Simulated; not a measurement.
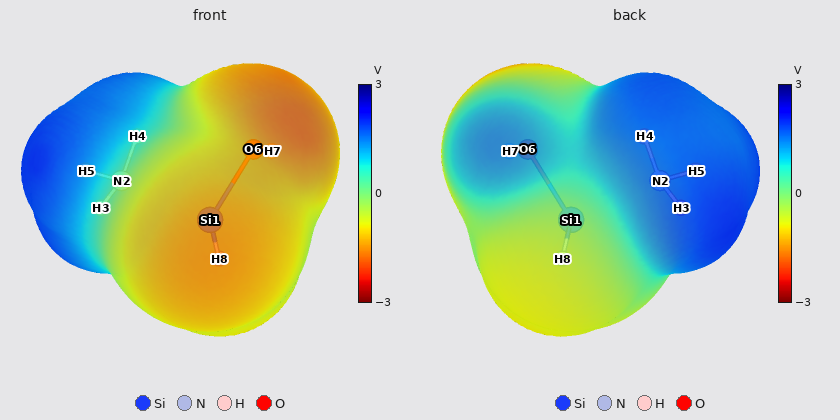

The picture shows: H2OSi···NH3. The molecular electrostatic potential painted on the density surface at 0.001 e/bohr³, seen from the front and from behind; red is negative and blue positive.

Method: RKS revPBE-D4/def2-SVP.

```xyz
8

Si    0.1382   -0.1635   -0.7498
N     1.0555   -0.1188    1.2218
H     0.7962   -0.8766    1.8691
H     0.7216    0.7762    1.6108
H     2.0826   -0.0734    1.1802
O    -0.5578    1.4129   -0.4900
H    -1.4192    1.3840   -0.0366
H    -0.9961   -1.0213   -0.0745
```

**Which sites attract a positive test charge, and which a negative one?**

A positive charge is drawn to the negative regions and a negative charge to the positive ones. The most negative region (about −1.8 V) lies over O6, the most positive (about +2.0 V) over H3 and H5. O6 is a likely acceptor of a hydrogen bond.

Timing: the revPBE-D4/def2-SVP relaxation behind this (8 atoms in its input) needed 24 s of wall time on one thread of Intel Xeon Platinum 8488C (Sapphire Rapids), with a peak memory of 0.15 GiB. The host was shared, so the time is rough. The program was a development build.
